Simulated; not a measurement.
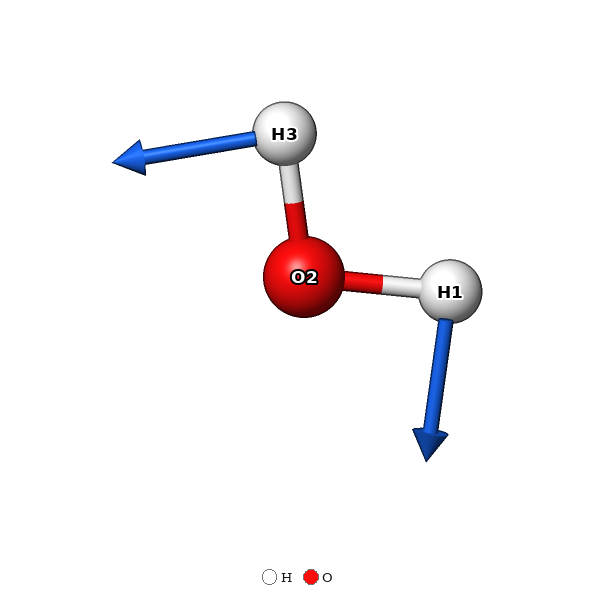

The arrows show one normal mode. Harmonic vibrations computed with RKS PBE0-D4/def2-TZVP at a stationary point of the same level.

Describe the motion.

Answer. Mostly H–O–H bending.

Estimate its harmonic wavenumber.

Answer. 1623 cm⁻¹; it is mode 1 of 3 counted from the lowest.

A run of the PBE0-D4/def2-TZVP vibrational analysis behind this (3 atoms in its input) took 0.3 s of wall time on 4 threads of AMD EPYC 9R45. The host was shared with other jobs. The program was a development build.
